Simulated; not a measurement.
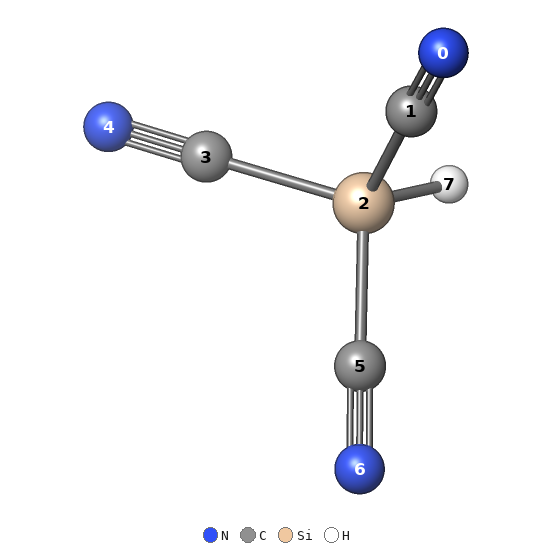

The picture shows the input geometry. Atoms are numbered from 0, in the order of the input.

Input file:

```yaml
crystal:
  periodic: [false, false, false]
  atoms:
    - {symbol: N, position_ang: [2.394749, -1.582406, -0.120631]}
    - {symbol: C, position_ang: [1.378117, -1.059047, 0.010323]}
    - {symbol: Si, position_ang: [-0.252128, -0.260109, 0.244223]}
    - {symbol: C, position_ang: [-0.998548, 0.012943, -1.404710]}
    - {symbol: N, position_ang: [-1.492642, 0.168122, -2.432516]}
    - {symbol: C, position_ang: [0.017410, 1.371792, 1.028411]}
    - {symbol: N, position_ang: [0.171593, 2.390018, 1.542258]}
    - {symbol: H, position_ang: [-1.126351, -1.098313, 1.076843]}
basis:
  gaussian: {orbitals: "6-31G*"}
hamiltonian: {xc: {name: BLYP}}
md: {timestep: 0.5 fs, n_steps: 20, ensemble: nvt_langevin, temperature: 1000, initial_velocities: maxwell_boltzmann, friction: 0.01, seed: 504}
```

It was started with:

```sh
dft run in.yaml --threads 4 --pin off --events-out ev --progress --plain --max-ram 10444MiB
```

What the program printed (its end):

```
mean field -15470.63593752 eV, -568.5353843303 hartree, gradient 2.9e-5 eV, S^2 0.000000; 1 other end points of the search recorded, 0 dependent functions left out
the calculation of the forces begins
reference -15470.63626142 eV, -568.5353962331 hartree; 27, 27 occupied and 84, 84 virtual orbitals, 1251 factors
md step    20: t =    10.00 fs  T =   818.1 K  F+E_penalty+E_count = -15470.63593752 eV  E_kin = 0.845960 eV  (34 SCF iters)
Total energy: -15470.63626142 eV, -568.5353962331 hartree
Atom 0 at     2.503751    -1.533990    -0.030814 Å, force    -4.112651     1.412046    -0.895891 eV/Å
Atom 1 at     1.366747    -1.108315    -0.187505 Å, force     3.982933    -1.159325     1.537405 eV/Å
Atom 2 at    -0.245621    -0.274668     0.266098 Å, force    -1.543639    -2.729658    -2.252217 eV/Å
Atom 3 at    -1.024759     0.082985    -1.454709 Å, force     0.299866    -0.216180     0.891125 eV/Å
Atom 4 at    -1.451987     0.239827    -2.539281 Å, force    -0.011561     0.029865     0.091461 eV/Å
Atom 5 at    -0.024501     1.280287     1.047860 Å, force     0.740022     3.233870     2.138129 eV/Å
Atom 6 at     0.149201     2.296826     1.648356 Å, force    -0.317249    -1.529241    -0.981658 eV/Å
Atom 7 at    -1.204287    -1.269498     1.026743 Å, force     0.962280     0.958623    -0.528355 eV/Å
Dipole moment:    -0.274028    -0.259944     0.436530 e Å
```

The run converged.

Cost: the calculation behind this (8 atoms in its input) needed 22 s of wall time on 4 threads of Arm Neoverse V1. The host was shared, so the time is rough. The program was a development build.
